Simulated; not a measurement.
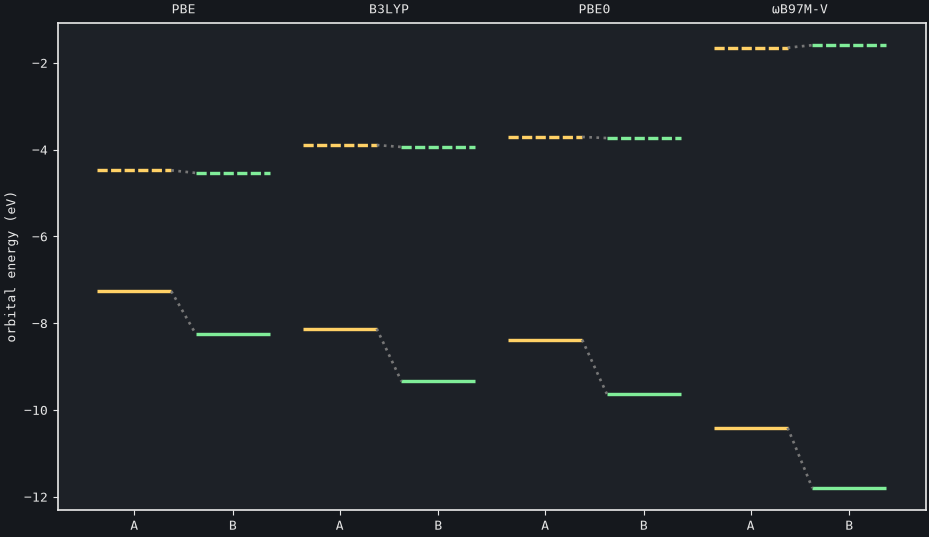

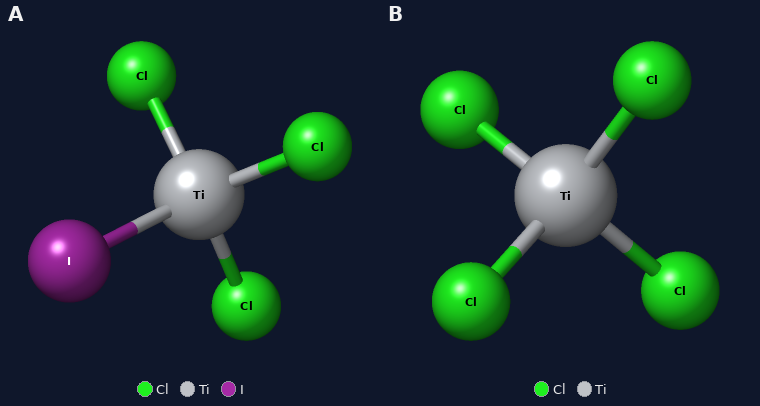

One change: A, TiICl₃ (SMILES [Cl][Ti]([Cl])([Cl])[I]), becomes B, TiCl₄ (SMILES [Cl][Ti]([Cl])([Cl])[Cl]). I on Ti is replaced by Cl. HOMO (solid) and LUMO (dashed) computed in def2-TZVPP at PBE0-D4/def2-TZVP geometries, both minima by their frequencies, gas phase.

Q: What does the change do to HOMO and LUMO?

A: PBE: the HOMO falls by 0.99 eV, the LUMO falls by 0.06 eV, and the separation goes from 2.79 to 3.72 eV. B3LYP: the HOMO falls by 1.21 eV, the LUMO falls by 0.04 eV, and the separation goes from 4.23 to 5.40 eV. PBE0: the HOMO falls by 1.25 eV, the LUMO falls by 0.03 eV, and the separation goes from 4.68 to 5.90 eV. ωB97M-V: the HOMO falls by 1.39 eV, the LUMO rises by 0.06 eV, and the separation goes from 8.76 to 10.21 eV.

Q: Do the functionals agree on the effect?

A: They agree on the larger shifts, and differ in sign only where the shift is under 0.1 eV; the HOMO shift lies between −1.39 and −0.99 eV and the LUMO shift between −0.06 and 0.06 eV, while the separations themselves differ by up to 6.5 eV between functionals.

Known limits of this run: core potentials past krypton; spin-orbit coupling is left out, and with I it can shift these values.
